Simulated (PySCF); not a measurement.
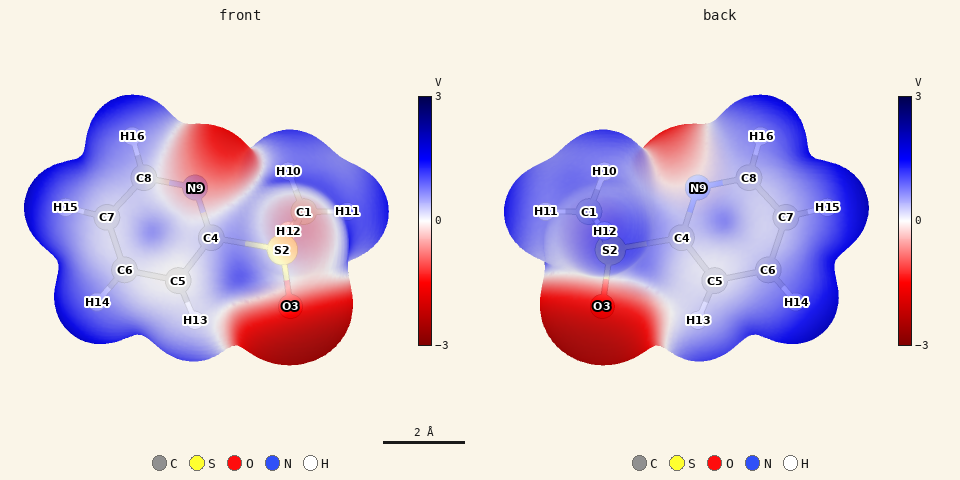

Figure. C₆H₇NOS. The electrostatic potential painted on the density surface at 0.004 e/bohr³, seen from the front and from behind; the colour scale runs from red (negative) to blue (positive).

Geometry: GFN2-xTB.

Level of theory: PySCF, PBE0/pcSseg-1, SCF density, in a chloroform solvent model, non-relativistic.

```csv
atom,x (Å),y (Å),z (Å)
C,-2.6013,0.4828,0.1480
S,-1.7600,-0.2654,-1.3178
O,-2.0149,-1.7071,-1.2579
C,-0.0940,-0.0551,-0.5832
C,0.6641,-1.1751,-0.2902
C,1.9257,-0.9755,0.2470
C,2.3636,0.3248,0.4511
C,1.5177,1.3711,0.1114
N,0.3114,1.1874,-0.3981
H,-2.2085,1.4852,0.2687
H,-3.6665,0.5073,-0.0568
H,-2.4042,-0.1270,1.0229
H,0.2530,-2.1550,-0.4769
H,2.5552,-1.8163,0.4995
H,3.3396,0.5241,0.8650
H,1.8115,2.4028,0.2516
```

Describe the electrostatic potential map.

The most negative region (about −2.6 V, or −60 kcal/mol for a unit charge) lies over O3, the most positive (about +1.9 V, or +44 kcal/mol for a unit charge) over H14 and H15. O3 is a likely acceptor of a hydrogen bond.

How polar is the molecule by this calculation?

Its dipole moment is 4.44 D.

The PBE0/pcSseg-1 NMR shielding run behind this (16 atoms in its input) took 40 s (wall time) on one thread of Intel Xeon 6975P-C, with a peak memory of 1 GiB. The host was shared with other jobs.
